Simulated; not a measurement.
# Bands of 1T-GeS₂ monolayer along high-symmetry lines in an electric field

1T-GeS₂ monolayer; a = 3.414 Å in the plane. Computed with PBE (a plane-wave cutoff of 420 eV and 18 × 18 × 1 k-points). The field stands at right angles to the layer. Each panel has its zero at its own valence-band top.

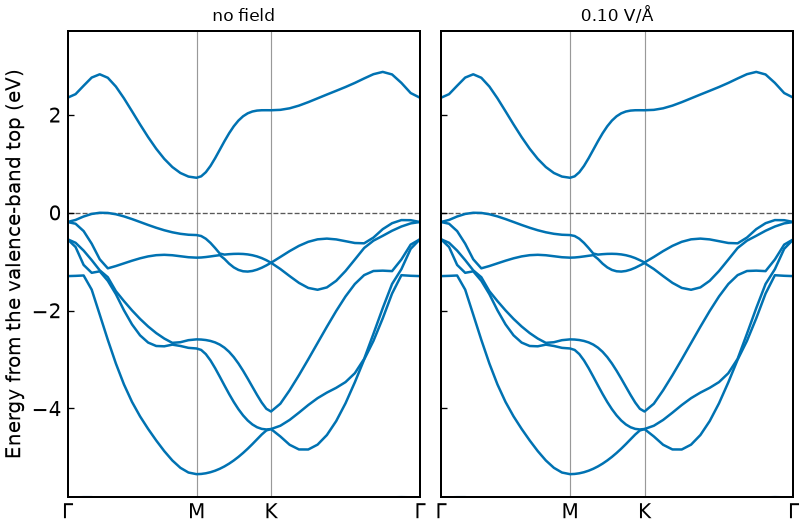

| field | gap on the path (eV) | smallest vertical gap (eV) | valence top | conduction bottom |
| --- | --- | --- | --- | --- |
| no field | 0.72 | 1.17 | between Γ and M (about 25 % of the way from Γ) | M |
| 0.10 V/Å | 0.72 | 1.17 | between Γ and M (about 25 % of the way from Γ) | M |

The gap on this path changes by less than 0.01 eV. Gaps from PBE tend to fall short of measured ones, often by a third or more. Spin–orbit coupling isn't included.

What the underlying runs cost (PBE-D3(BJ), GeS2, 3 atoms, k-mesh 18×18×1, cutoff 420 eV), all on 2 threads of Intel Xeon Platinum 8259CL at 2.50GHz (Skylake/Cascade Lake), shared host:

| run | wall time |
| --- | --- |
| SCF, bands and DOS | 13 s |
| SCF and bands | 13 s |
